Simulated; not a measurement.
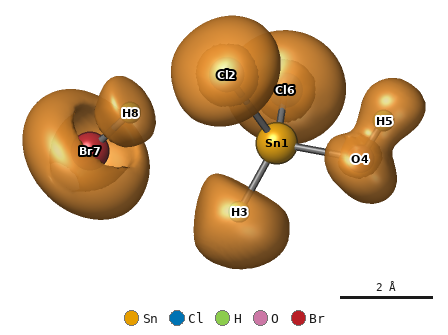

Figure 1: Cl2H2OSn···HBr. Isosurface of the ELF at 0.75 (orange), seen from one side. Core shells and regions of very low density are left out.

Core potentials replace the inner electrons of Sn.

The calculation used RKS PBE/def2-SVP.

```json
{"atom": "Sn", "x (Å)": "-0.2576", "y (Å)": "-0.0327", "z (Å)": "-0.1831"}
{"atom": "Cl", "x (Å)": "-0.5882", "y (Å)": "-0.1326", "z (Å)": "2.1825"}
{"atom": "H", "x (Å)": "1.3885", "y (Å)": "-0.2520", "z (Å)": "-0.5920"}
{"atom": "O", "x (Å)": "-0.8104", "y (Å)": "1.7842", "z (Å)": "-0.7774"}
{"atom": "H", "x (Å)": "-1.7540", "y (Å)": "1.9432", "z (Å)": "-0.5735"}
{"atom": "Cl", "x (Å)": "-1.7246", "y (Å)": "-1.6310", "z (Å)": "-1.1054"}
{"atom": "Br", "x (Å)": "2.0600", "y (Å)": "-2.7647", "z (Å)": "1.7709"}
{"atom": "H", "x (Å)": "1.0669", "y (Å)": "-1.8524", "z (Å)": "2.3044"}
```

**Where are the electrons localised?**

At this value the surface marks out two regions around hydrogen nuclei, one ring or bowl of non-bonding electrons around Br, two regions wrapped around Cl (the valence shell of each) and one joined region spread over several atoms (H, O), in which their bonds and any lone pairs are merged.

Values along some short contacts:
Cl2···H8 (2.39 Å): the ELF dips to about 0.15 between them. Sn–O (1.99 Å): the ELF peaks at about 0.85 in the valence shell of O, 0.6 Å from its nucleus, and drops to about 0.15 between the two atoms.

The PBE/def2-SVP relaxation behind this (8 atoms in its input) took 19 s (wall time) on 4 threads of AMD EPYC 7R43 (Zen 3), with a peak memory of 0.2 GiB. The command was `dft run input.yaml --threads 4 --pin off --max-ram 5120MiB --backend cpu --events-out ev --progress --plain --runs-dir out`. The host was shared, so the time is rough. The program was a development build.
